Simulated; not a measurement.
# From PBEsol to G0W0: TeWSe (2H monolayer)

Aim: the quasiparticle gap of TeWSe (2H monolayer), starting from PBEsol.

Method: PBEsol, then G0W0 on it, plane waves, PAW.

**1. Starting point**

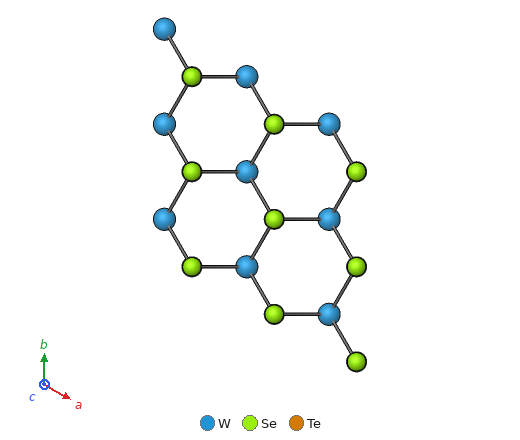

Start, viewed from above; tungsten blue, selenium green, tellurium orange. 3×3×1 cells are drawn.

The cell holds 3 atoms: 1 W, 1 Se and 1 Te. Cell: a = 3.435 Å, b = 3.435 Å, c = 34.200 Å, α = 90.0°, β = 90.0°, γ = 120.0°. Vacuum lies along c.

The start is a generated structure, not a measured one. At the settings of the band run the largest force is still 0.08 eV/Å. Spin-orbit coupling is left out unless a step names it. The Coulomb interaction is cut off across the vacuum.

The logs state that the PAW files were generated under PBE.

**2. Relaxation**

The structure is relaxed first.

This step: DFT, PBEsol-D3(BJ), plane waves, PAW; PAW set soft_1.

input.yaml

```yaml
crystal:
  lattice:
    - [3.435, 0.0, 0.0]
    - [-1.7175, 2.974797262, 0.0]
    - [0.0, 0.0, 34.2]
  atoms:
    - { symbol: W, position: [0.3333333333, 0.6666666667, 0.5] }
    - { symbol: Se, position: [0.6666666667, 0.3333333333, 0.550877193] }
    - { symbol: Te, position: [0.6666666667, 0.3333333333, 0.449122807] }
  periodic: [true, true, false]
kpoints:
  mp_grid: { grid: [9, 9, 1] }
hamiltonian:
  xc: pbesol
  dispersion: d3bj
  pseudopotentials: { kind: paw, paw: { folder: soft_1 }, xc_functional: pbe }
scf:
  occupations: { method: fermi_dirac, width: 0.02 }
relax:
  f_tol: 0.01
  max_steps: 100
  cell: {}
```

Launch:

```
$ dft run input.yaml --threads 4 --pin off --max-ram 17510MiB --backend cpu --events-out ev --progress --plain --runs-dir out
```

Numbers of over 12 decimals in the logs are rounded to 6 here.

The program printed:

```text
Engine: dft, aarch64-unknown-linux-gnu
Pseudopotentials: kind: paw
Pseudopotential: W, paw, valence charge 14, recommended cutoff 420 eV (normal), soft_1/W.paw
Pseudopotential: Se, paw, valence charge 16, recommended cutoff 420 eV (normal), soft_1/Se.paw
Pseudopotential: Te, paw, valence charge 16, recommended cutoff 420 eV (normal), soft_1/Te.paw
Functional definition: PBEsol
  exchange = pbesol_x
  correlation = pbesol_c
Crystal: 3 atoms, lattice volume = 349.470 Å³
Basis set: ecut = 420 eV, 6799 PW (Γ), exchange–correlation on 48×48×480 points (8 copies of the dense FFT grid, shifted against one another)
Bands: 28, of which v1, the nominal top of the filled ones, is band 23 counted from 1 (22 counted from 0)
Symmetry: 6 space group operations
Space group: P3m1 (ITA 156), of the structure as read, at distance tolerance 7.0e-5 Å
k-points: 12 of 81 (time reversal used)
Non-local potential: W, projectors of the file, l = 0: 3, l = 1: 2, l = 2: 2, l = 3: 1
Non-local potential: Se, projectors of the file, l = 0: 2, l = 1: 2, l = 2: 3, l = 3: 1
Non-local potential: Te, projectors of the file, l = 0: 2, l = 1: 2, l = 2: 2, l = 3: 1
PAW form: soft (Blöchl's): semilocal exchange-correlation on the pseudo side does not see the compensation charge
PAW frozen core: W, regenerated for the run's functional, and the local potential with it (the file was generated under x = pbe(κ = 0.804, μ = 0.219515), c = pbe(β = 0.066725))
PAW frozen core: Se, regenerated for the run's functional, and the local potential with it (the file was generated under x = pbe(κ = 0.804, μ = 0.219515), c = pbe(β = 0.066725))
PAW frozen core: Te, regenerated for the run's functional, and the local potential with it (the file was generated under x = pbe(κ = 0.804, μ = 0.219515), c = pbe(β = 0.066725))
PAW one-centre angular grid: W, 590 points (default); XC on 64 Gauss nodes
PAW one-centre angular grid: Se, 590 points (default); XC on 64 Gauss nodes
PAW one-centre angular grid: Te, 590 points (default); XC on 64 Gauss nodes
Initial density: superposition of atomic densities (neutral atoms: chi_scale 0, normalization atom)
Initial wavefunctions: pseudopotential atomic-orbital guess
Functional: x = pbesol(κ = 0.804, μ = 0.123457), c = pbesol(β = 0.046)
SCF iter   1: F=—  HF=-22585.365007 eV  |F-HF|=—  |Δ(HF+E_count)|=         —  Δρ=1.37e-2  dr2=1.69e0  ethr=3.10e-3  ⟨swp⟩=19.0  Hψ=2825  notcnv=0
preconditioner: auto → Resta (q_TF=auto, 1.946 Å⁻¹)  ε∞=2.0  [insulator: Δε(μ)=1.134 eV  Ē_g=8.247 eV  σ=0.020 eV  W_gap=1.00  n_scr=20 (ndim 8)  ℏωp=8.4 eV  f_vac=0.775  D(μ)=0.00/eV (n_scr^D=0)  ε∞_Penn≈2.0  vacuum switching on, ρ_ref=4.9e-3 e/Å³]
SCF iter   2: F=—  HF=-22585.149615 eV  |F-HF|=—  |Δ(HF+E_count)|=   2.15e-1  Δρ=9.88e-3  dr2=1.30e0  ethr=3.10e-3  ⟨swp⟩=4.2  Hψ=672  notcnv=0  defer=12
SCF iter   3: F=—  HF=-22585.053017 eV  |F-HF|=—  |Δ(HF+E_count)|=   9.66e-2  Δρ=5.43e-3  dr2=5.90e-1  ethr=2.82e-3  ⟨swp⟩=4.1  Hψ=572  notcnv=0  defer=12
SCF iter   4: F=—  HF=-22585.016223 eV  |F-HF|=—  |Δ(HF+E_count)|=   3.68e-2  Δρ=3.88e-3  dr2=2.05e-1  ethr=1.28e-3  ⟨swp⟩=3.3  Hψ=594  notcnv=0  defer=12
SCF iter   5: F=—  HF=-22584.990801 eV  |F-HF|=—  |Δ(HF+E_count)|=   2.54e-2  Δρ=1.52e-3  dr2=1.04e-2  ethr=4.45e-4  ⟨swp⟩=2.8  Hψ=482  notcnv=0  defer=12
SCF iter   6: F=—  HF=-22584.990598 eV  |F-HF|=—  |Δ(HF+E_count)|=   2.03e-4  Δρ=3.87e-4  dr2=4.00e-4  ethr=2.26e-5  ⟨swp⟩=3.2  Hψ=627  notcnv=0  defer=12
SCF iter   7: F=—  HF=-22584.990749 eV  |F-HF|=—  |Δ(HF+E_count)|=   1.51e-4  Δρ=1.18e-4  dr2=7.57e-5  ethr=8.69e-7  ⟨swp⟩=3.2  Hψ=704  notcnv=0  defer=12
SCF iter   8: F=—  HF=-22584.990715 eV  |F-HF|=—  |Δ(HF+E_count)|=   3.40e-5  Δρ=2.95e-5  dr2=3.61e-6  ethr=1.65e-7  ⟨swp⟩=3.2  Hψ=548  notcnv=0  defer=12
SCF iter   9: F=—  HF=-22584.990717 eV  |F-HF|=—  |Δ(HF+E_count)|=   2.17e-6  Δρ=6.08e-6  dr2=4.17e-7  ethr=7.86e-9  ⟨swp⟩=4.4  Hψ=740  notcnv=0  defer=12
SCF iter  10: F=-22584.990718 eV  HF=-22584.990718 eV  |F-HF|=2.30e-8  |Δ(HF+E_count)|=   1.25e-7  Δρ=1.82e-6  dr2=2.12e-8  ethr=2.17e-10  ⟨swp⟩=7.9  Hψ=1580  notcnv=0
SCF 1 converged in 10 iterations: F = -22584.990718 eV  dr2 = 2.12e-8
  greatest PAW one-centre occupation: 1.000 electrons in one spin orbital (limit 2), on the Se atom at site 1 (counted from 0), in its partial waves of l = 2
relax step   1: F+E_penalty+E_count = -22584.99071756 eV  Δ(F+E_penalty+E_count) = +0.000e0 eV  max|allowed force component| = 3.110e0 eV/Å  Δτ_max = 0.0000 Å  P = -3.190 N/m  Ω = 349.470 Å³  fix = [c, alpha, beta]  reactions: c -0.000 N/m  (10 SCF iters, dr2 threshold 1.00e-7 eV, accepted)
[...]
relax step   2: F+E_penalty+E_count = -22584.85572605 eV  Δ(F+E_penalty+E_count) = +1.350e-1 eV  max|allowed force component| = 4.255e0 eV/Å  Δτ_max = 0.1950 Å  P = -0.549 N/m  Ω = 342.701 Å³  energy of the carried Pulay correction = +3.312e-4 eV  fix = [c, alpha, beta]  (9 SCF iters, dr2 threshold 3.00e-7 eV, rejected (line search))
[...]
relax step   3: F+E_penalty+E_count = -22585.22977576 eV  Δ(F+E_penalty+E_count) = -2.391e-1 eV  max|allowed force component| = 5.343e-1 eV/Å  Δτ_max = 0.0854 Å  P = -1.530 N/m  Ω = 333.105 Å³  energy of the carried Pulay correction = +8.120e-4 eV  fix = [c, alpha, beta]  reactions: c -0.000 N/m  (14 SCF iters, accepted)
[...]
relax step   4: F+E_penalty+E_count = -22585.24618675 eV  Δ(F+E_penalty+E_count) = -1.641e-2 eV  max|allowed force component| = 2.464e-1 eV/Å  Δτ_max = 0.0394 Å  P = +0.072 N/m  Ω = 331.989 Å³  energy of the carried Pulay correction = +8.688e-4 eV  fix = [c, alpha, beta]  reactions: c +0.000 N/m  (7 SCF iters, dr2 threshold 3.00e-7 eV, accepted)
[...]
relax step   5: F+E_penalty+E_count = -22585.24797751 eV  Δ(F+E_penalty+E_count) = -1.791e-3 eV  max|allowed force component| = 9.900e-3 eV/Å  Δτ_max = 0.0109 Å  P = +0.026 N/m  Ω = 331.116 Å³  energy of the carried Pulay correction = +9.133e-4 eV  fix = [c, alpha, beta]  reactions: c +0.000 N/m  (7 SCF iters, dr2 threshold 3.00e-7 eV, accepted)
[...]
relax step   6: F+E_penalty+E_count = -22585.24708319 eV  Δ(F+E_penalty+E_count) = +8.943e-4 eV  max|allowed force component| = 9.882e-3 eV/Å  Δτ_max = 0.0000 Å  P = +0.024 N/m  Ω = 331.116 Å³  fix = [c, alpha, beta]  reactions: c +0.000 N/m  stress off target by 2.40e-2 N/m on what of the cell is left free  SCF on the basis re-selected at this cell (its energy is not comparable with the rows above)  (8 SCF iters)
basis re-selected at this cell: Δ(F+E_penalty+E_count) = +8.943e-4 eV, ΔP = -0.002 N/m vs the last step (what re-selecting the basis moved, of the pressure what is left beyond the Pulay correction that the steps carried, after the strain that the cell walked since its last selection, with what the two solves' SCF thresholds leave and, on support functions, any second-order correction that the steps lacked; it is no m [...]
SCF converged after 8 iterations
Free energy (F): -22585.247083 eV
Harris-Foulkes:  -22585.247083 eV  (|F-HF|=3.27e-11)
Internal energy: -22585.247083 eV  (E = F + TS)
E sigma→0 (E₀):  -22585.247083 eV
Fermi energy:    -4.211911 eV
--- Per-component energies (eV) ---
  E_band       = -1532.310126
  E_kinetic    = 708.858727
  E_local      = -138502.640578  (includes V_loc(G=0)·N_el)
  E_nonlocal   = -305.757046
  E_hartree    = 68871.901024
  E_xc         = -473.089497
  E_vxc        = -424.854074  (∫ρ·V_xc dr)
  E_paw        = -15132.307535  (= ΣΔE_a)
  E_vpaw       = -751.718861  (= ΣTr[D̂ρ^β])
  E_aug_tail   = -0.000134  (compensation charges beyond the density's cutoff)
  E_ewald      = 62247.163851
  E_disp       = -0.981017  (pairwise vdW)
  E_core_change = 1.605121  (= ΣΔE_core)
  E_smearing   = -0.000000  (= −TS)
  E_closure    = -0.000000  (closes the sum)
  Σ components = -22585.247083   (vs F -22585.247083, Δ=0.00e0)
--- Forces (eV/Å), atoms counted from 1 ---
  atom   1  W      0.00000000     0.00000000     0.00988249
  atom   2  Se     0.00000000    -0.00000000    -0.00940789
  atom   3  Te     0.00000000    -0.00000000    -0.00047400
  max |Σ_I F_I| component: 5.99e-7 eV/Å
--- 2D stress c σ (N/m, compression-positive) ---
        0.024050       0.000000       0.000000
       -0.000000       0.024050       0.000000
        0.000000       0.000000       0.000000
  P = ½ c Tr σ = 0.0240 N/m
--- Relaxed structure (5 steps of the walk, 4 accepted, 1 SCFs on fresh bases) ---
  F+E_penalty+E_count = -22585.24708319 eV   max|allowed force component| = 9.882e-3 eV/Å   (the final SCF, on the basis selected at the relaxed cell)
  cell:  # Å, volume = 331.1157 Å³
    - [3.343579, 0.0, 0]
    - [-1.671789, 2.895624, 0]
    - [0, 0, 34.2]
  atoms:
    - { symbol: W, position: [0.333333, 0.666667, 0.502436] }
    - { symbol: Se, position: [0.666667, 0.333333, 0.550087] }
    - { symbol: Te, position: [0.666667, 0.333333, 0.447476] }
```

Run time: 20 s. Hardware: 4 threads of Arm Neoverse V1, shared host; peak memory 0.67 GiB.

The steps of the relaxation:

```
step  energy less that of the first step (eV)  largest force component (eV/Å)  volume (Å³)
   1                                   0.0000                          3.1099       349.47
   2                                   0.1350                          4.2550       342.70
   3                                  -0.2391                          0.5343       333.10
   4                                  -0.2555                          0.2464       331.99
   5                                  -0.2573                          0.0099       331.12
  6*                                  -0.2564                          0.0099       331.12
```

Relaxation steps marked * repeat the geometry before them on a plane-wave basis chosen anew for their cell, so energy and pressure can jump there. Relaxation step 2 was tried and not accepted.

Forces are held to the 6 operations that the run works with; a distortion that breaks them can't arise in this run.

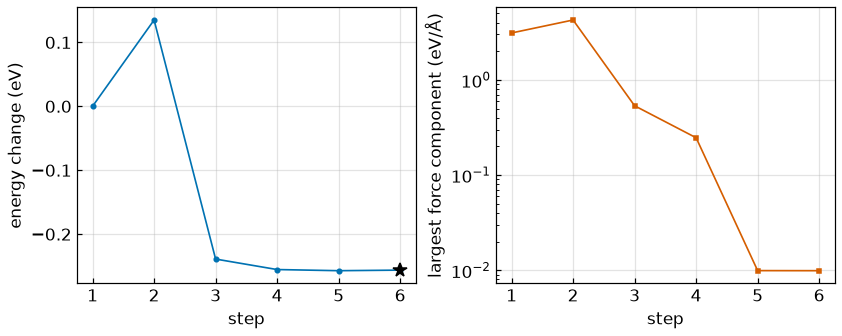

Energy and largest force along the relaxation. Stars mark steps on a basis chosen anew.

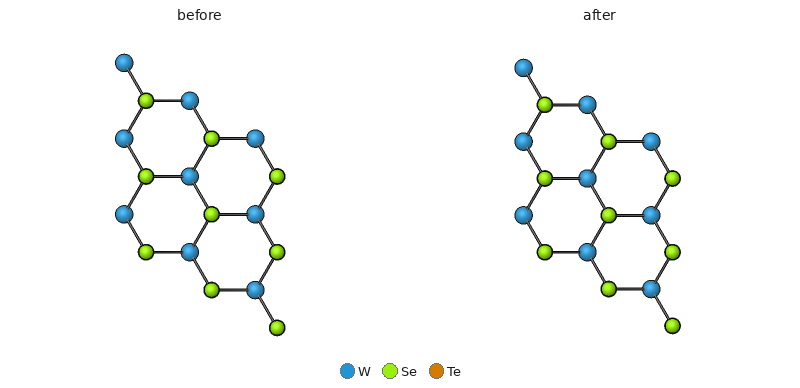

Before and after, at one scale.

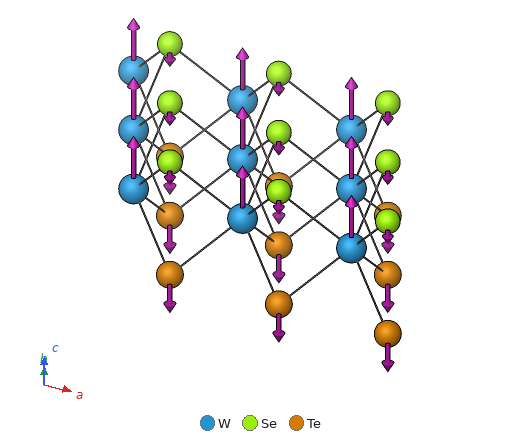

Displacements in the relaxation, exaggerated, measured against the changing cell; the longest in the cell stands for 0.08 Å. 3×3×1 cells are drawn.

```
cell as run  before  after  change
      a (Å)   3.435  3.344  -2.7 %
      b (Å)   3.435  3.344  -2.7 %
```

The atoms that moved most (Å, along periodic axes as changes of fractional coordinates times the final cell, across vacuum about the mean position):

```
atom     dx     dy      dz  length
  W1  0.000  0.000   0.083   0.083
 Te3  0.000  0.000  -0.056   0.056
 Se2  0.000  0.000  -0.027   0.027
```

Final coordinates:

```
W Se Te
1.0
     3.34358    0.00000    0.00000
    -1.67179    2.89562    0.00000
     0.00000    0.00000   34.20000
W Se Te
1 1 1
Direct
  0.33333 0.66667 0.50244
  0.66667 0.33333 0.55009
  0.66667 0.33333 0.44748
```

**3. Bands along the symmetry lines**

Levels along a band path and on the mesh show where this functional puts the band edges.

This step: DFT, PBEsol, plane waves, PAW; PAW set soft_1.

The cell differs from the one that the last finished run ended in (c 34.200 → 30.200 Å).

input.yaml

```yaml
crystal:
  lattice:
    - [3.3435786038, 0.0, 0.0]
    - [-1.6717893019, 2.8956240105, 0.0]
    - [0.0, 0.0, 30.2]
  atoms:
    - { symbol: W, position: [0.3333333333, 0.6666666667, 0.5041386363] }
    - { symbol: Se, position: [0.6666666667, 0.3333333333, 0.5581009064] }
    - { symbol: Te, position: [0.6666666667, 0.3333333333, 0.4418990936] }
  periodic: [true, true, false]
kpoints:
  mp_grid: { grid: [6, 6, 1] }
  band_path:
    path:
      - [0, 0, 0]
      - [0.5, 0, 0]
      - [0.3333333333333, 0.3333333333333, 0]
      - [0, 0, 0]
    npoints: 10
hamiltonian:
  xc: pbesol
  pseudopotentials: { kind: paw, paw: { folder: soft_1 }, xc_functional: pbe }
scf:
  occupations: { method: fermi_dirac, width: 0.02 }
  n_extra_bands: 5
output:
  eigenvalues: true
  forces: true
  stress: true
  write_density: true
  write_potential: true
  elf: true
  volumetric_format: npy
```

The program printed:

```text
[...]
Crystal: 3 atoms, lattice volume = 292.389 Å³
Basis set: ecut = 420 eV, 5789 PW (Γ), exchange–correlation on 48×48×432 points (8 copies of the dense FFT grid, shifted against one another)
Bands: 28, of which v1, the nominal top of the filled ones, is band 23 counted from 1 (22 counted from 0)
Symmetry: 6 space group operations
[...]
k-points: 7 of 36 (time reversal used)
[...]
SCF iter   1: F=—  HF=-22584.744909 eV  |F-HF|=—  |Δ(HF+E_count)|=         —  Δρ=1.52e-2  dr2=2.79e0  ethr=3.10e-3  ⟨swp⟩=17.0  Hψ=1525  notcnv=0
[...]
SCF iter  10: F=-22584.263719 eV  HF=-22584.263719 eV  |F-HF|=4.43e-8  |Δ(HF+E_count)|=   2.00e-7  Δρ=3.12e-6  dr2=2.99e-8  ethr=2.17e-10  ⟨swp⟩=28.0  Hψ=2128  notcnv=0
SCF 1 converged in 10 iterations: F = -22584.263719 eV  dr2 = 2.99e-8
[...]
NSCF: frozen V_eff on 31 k-points
WARN: The input density's exchange-correlation potential varies sharply where the density is thin. Do not read a vacuum level from v_tot or v_xc, or from such a field of the output density. On a cell that repeats whose density bears no net charge and no dipole along the vacuum's axis use v_es (v_loc + v_h of the components); under efield.dipole_correction with no amplitude use v_es + v_field, which holds any external [...]
SCF converged after 10 iterations
Free energy (F): -22584.263719 eV
[...]
Internal energy: -22584.263719 eV  (E = F + TS)
E sigma→0 (E₀):  -22584.263719 eV
Fermi energy:    -4.232093 eV
[...]
--- Forces (eV/Å), atoms counted from 1 ---
  atom   1  W      0.00000000     0.00000000     0.02040641
  atom   2  Se     0.00000000    -0.00000000     0.05844754
  atom   3  Te     0.00000000    -0.00000000    -0.07886268
  max |Σ_I F_I| component: 8.72e-6 eV/Å
--- 2D stress c σ (N/m, compression-positive) ---
        1.711142       0.000000       0.000000
        0.000000       1.711142       0.000000
        0.000000       0.000000       0.000000
  P = ½ c Tr σ = 1.7111 N/m
--- Band table (eV; the first three rows and the last of 7) ---
  k-point 0: bands = [... 19 lower, -7.0705, -5.6611, -5.6611, -5.3388, -1.8644 (-1.8644°), -1.8644 (-1.8644°), -0.9891, -0.9640, ... 1 higher]
  k-point 1: bands = [... 19 lower, -6.9127, -6.2134, -6.0030, -5.4352, -2.7634, -2.2621, -2.0000, -1.0230, ... 1 higher]
  k-point 2: bands = [... 19 lower, -7.3653, -6.9184, -6.1058, -5.6115, -3.1472, -2.5924, -1.6763, -0.6281, ... 1 higher]
  k-point 6: bands = [... 19 lower, -8.3842, -8.3477, -7.0849, -4.9672, -3.3258, -2.5788, -1.5017, -0.2061, ... 1 higher]
  ° read free of the cell's end (the report's vacuum.weakly_bound_levels)
```

It took 5.3 s on 4 threads; peak memory 0.62 GiB.

Numbers from this step:

```
filled bands                    : 23
gap                             : 1.468 eV
valence top at                  : K
conduction bottom at            : k = (0.200, 0.200, 0.000)
least direct gap                : 1.641 eV
cell height                     : 30.2 Å
thickness between outer atoms   : 3.509 Å
ionisation potential (top face) : 5.306 eV
electron affinity (top face)    : 3.838 eV
```

Over mesh and path the gap is 1.468 eV, from k = (0.333, 0.333, 0.000) to k = (0.200, 0.200, 0.000). The least direct gap found is 1.641 eV, at k = (0.333, 0.333, 0.000). On the 6×6×1 mesh alone the same run gives 1.492 eV, so that mesh misses an edge of PBEsol: 1.492 − 1.468 = +0.024 eV. The program's warnings for this run: xc potential rough in thin density.

Electronic bands along the path, in eV, zero at the top of the highest nominally filled band:

```
point  band 20  band 21  band 22  band 23  band 24  band 25  band 26  band 27
    Γ    -2.10    -0.69    -0.69    -0.37     3.10     3.10     3.98     4.00
    M    -2.70    -2.07    -0.94    -0.37     2.38     2.41     3.47     4.26
    K    -3.42    -3.38    -2.12     0.00     1.64     2.39     3.47     4.76
    Γ    -2.10    -0.69    -0.69    -0.37     3.10     3.10     3.98     4.00
```

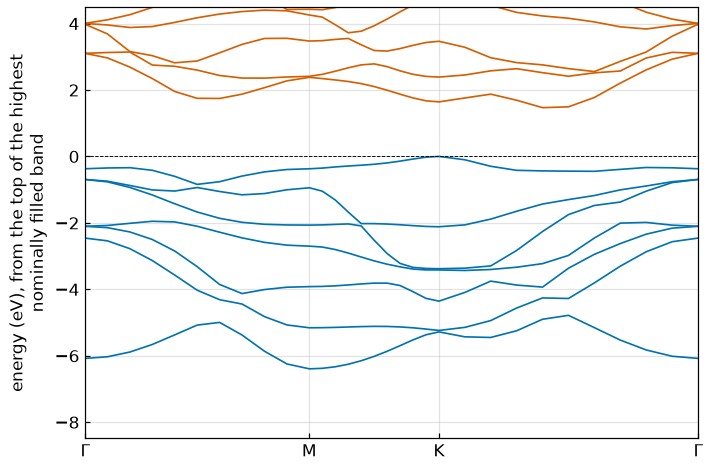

Electronic bands along the path; lines of filled and empty bands in two colours.

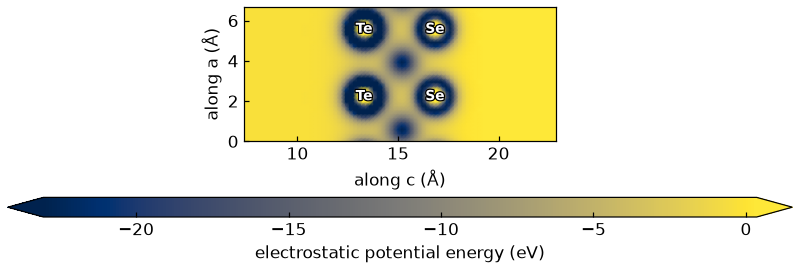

Electrostatic potential energy in the ca plane at fractional y = 0.333, with atoms of Se and Te within 0.2 Å of it. With pseudopotentials it is smooth inside the atoms' cores, unlike the true potential. The far vacuum is left out of the map.

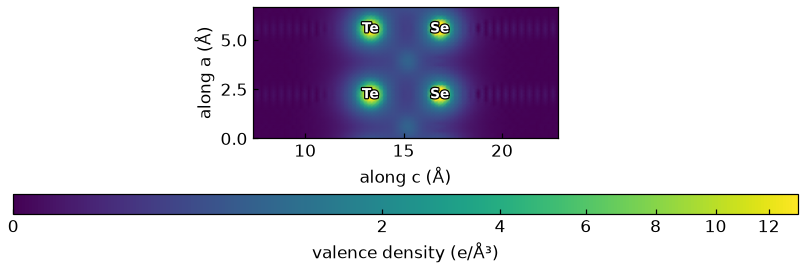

Valence density in the ca plane at fractional y = 0.333, with atoms of Se and Te within 0.2 Å of it. It is the smooth field of the valence electrons, not physical close to the nuclei. The colour scale is stretched toward low values. The far vacuum is left out of the map.

(Continued in part 2 of 2.)

[Paths, hosts, dates, memory and timing lines, banners, echoed tables and standing remarks are left out of the program output.]

[Logs are printed without paths, hosts, clocks, repeated set-up lines and the standing remarks that a program may print on its own settings, such as how far it seeks lower states.]

[Runs of the session that timed out or met a known fault of the program may be left out.]

[Cells called generated may have been cut or substituted from an entry of the Crystallography Open Database or the Materials Project.]

[Hosts, paths, dates, database ids (printed as entryN), source tags and the programs' standing remarks are cut or masked in the printed files.]
